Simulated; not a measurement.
# C₂H₄ClGeN: what the fields show

Input file:

```
crystal:
  periodic: [false, false, false]
  atoms:
    - {symbol: C, position_ang: [-1.131317, -0.635241, 0.278838]}
    - {symbol: Ge, position_ang: [0.579159, -0.126568, -0.456814]}
    - {symbol: Cl, position_ang: [2.123857, -1.349523, 0.389544]}
    - {symbol: C, position_ang: [0.984513, 1.679077, 0.085500]}
    - {symbol: N, position_ang: [1.183987, 2.766259, 0.408139]}
    - {symbol: H, position_ang: [-1.909623, 0.022137, -0.111219]}
    - {symbol: H, position_ang: [-1.097379, -0.550202, 1.364602]}
    - {symbol: H, position_ang: [-1.354846, -1.665865, 0.003515]}
    - {symbol: H, position_ang: [0.710249, -0.186471, -1.979306]}
basis:
  gaussian: {orbitals: def2-TZVPP}
hamiltonian: {xc: pbe0, dispersion: d4}
output: {orbitals: {seedname: orbitals}}
```

Command:

```sh
dft run in.yaml --threads 4 --pin off --events-out ev --progress --plain --max-ram 10444MiB
```

Geometry: PBE0-D4/def2-TZVP.

These are results of an electronic-structure code, RKS PBE0-D4/def2-TZVPP, not measurements.

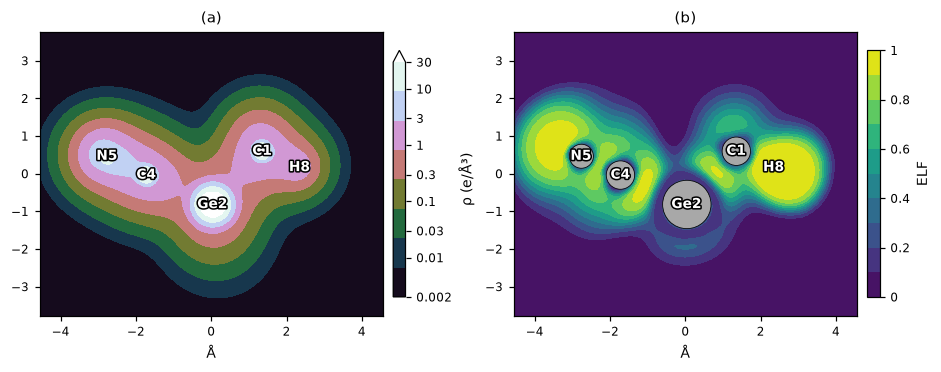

Figure 1. (a) total electron density; (b) ELF on the plane of atoms Ge2, C1 and H8. Grey discs cover the atomic cores in the ELF map.

### Interpret the plot.

The plane passes through C, Ge, N and H nuclei. C–N (1.15 Å): the density is about 3.7 e/Å³ at the midpoint; the ELF peaks at about 0.85 between the atoms; a multiple bond. C–Ge (1.93 Å): the density is about 0.86 e/Å³ at the midpoint; the ELF peaks at about 0.95 in the valence shell of C, 0.7 Å from its nucleus, and is about 0.65 at the midpoint. C–H (1.09 Å): the density is about 2 e/Å³ at the midpoint; the ELF climbs to about 1 towards the hydrogen, as it does in any bond to H; a covalent bond by its length. The ELF also peaks beside N5, away from the bonds: lone-pair regions.

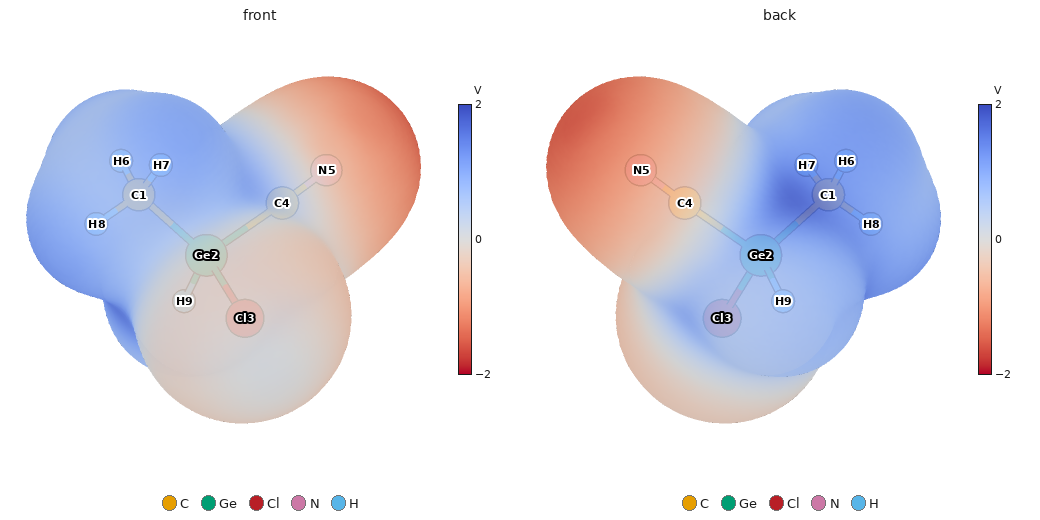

Figure 2. The electrostatic potential painted on the density surface at 0.001 e/bohr³, seen from the front and from behind; the colour scale runs from red (negative) to blue (positive).

### Which sites attract a positive test charge, and which a negative one?

A positive charge is drawn to the negative regions and a negative charge to the positive ones. The most negative region (about −1.5 V, or −35 kcal/mol for a unit charge) lies over N5, the most positive (about +1.6 V, or +37 kcal/mol for a unit charge) over Ge2. N5 is a likely acceptor of a hydrogen bond.

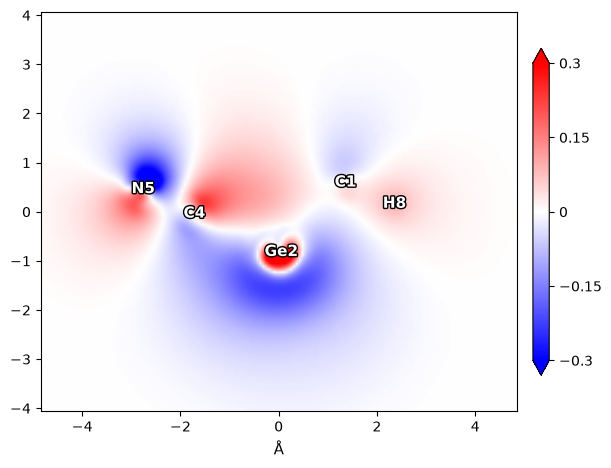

Figure 3. One frontier orbital on the plane of atoms Ge2, C1 and H8 (values in Å⁻³ᐟ²; the overall sign is arbitrary).

### Which orbital is it: HOMO or LUMO?

The LUMO, at −1.00 eV. Its weight (Hirshfeld) is mainly on Ge2 (about 35 %), Cl3 (about 20 %), N5 (about 20 %) and C4 (about 20 %).

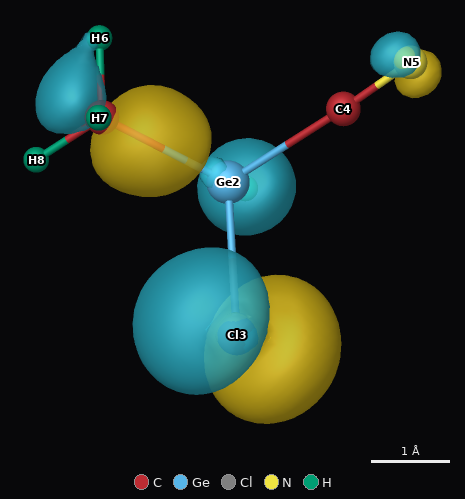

Figure 4. The HOMO at ±0.15 Å⁻³ᐟ² (yellow and cyan are the two phases), seen at a tilt.

### What is the character of this orbital?

It lies mainly on Cl3 (about 60 %), C1 (about 10 %), Ge2 (about 10 %) and H9 (about 5 %). Its energy is −9.16 eV.

Time and hardware: the PBE0-D4/def2-TZVPP single point behind this (9 atoms in its input) needed 2.9 s on 4 threads of Arm Neoverse V2. The host was shared, and the program was a development build.
